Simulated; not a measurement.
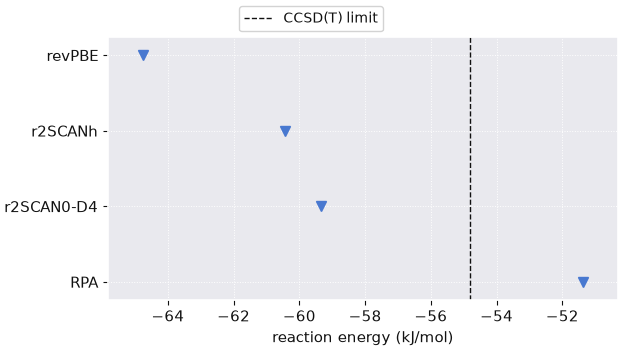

Electronic reaction energy of CH₆S₂Si (SC[SiH2]S) + H₂S (S) → SiH₄S₂ (S[SiH2]S) + CH₄S (CS) (SMILES in brackets) at several levels (functionals in def2-TZVPP unless a basis is named), isolated molecules at PBE0-D4 triple-zeta geometries, minima by their frequencies, no zero-point or thermal terms. The line is frozen-core CCSD(T) at the basis limit (MP2 extrapolated from triple and quadruple zeta, plus CCSD(T) less MP2 in a smaller set). RPA holds a correlation term that converges slowly with the basis, so part of the distance to the limit is basis error. No dispersion term is added to revPBE and r2SCANh.

### What do zero-point energy and temperature add?

Zero-point change 9.2 kJ/mol; at 298.15 K and 1 bar the CCSD(T) limit plus thermal terms gives an enthalpy of reaction of −47.1 and a free energy of −52.5 kJ/mol (harmonic PBE0-D4 modes, ideal gas).

### Give the values.

```
        level  kJ/mol  less CCSD(T) limit
       revPBE   −64.8                −9.9
      r2SCANh   −60.4                −5.6
   r2SCAN0-D4   −59.3                −4.5
          RPA   −51.4                 3.4
CCSD(T) limit   −54.8                 0.0
```

Known limits of this run: one conformer of each flexible molecule.
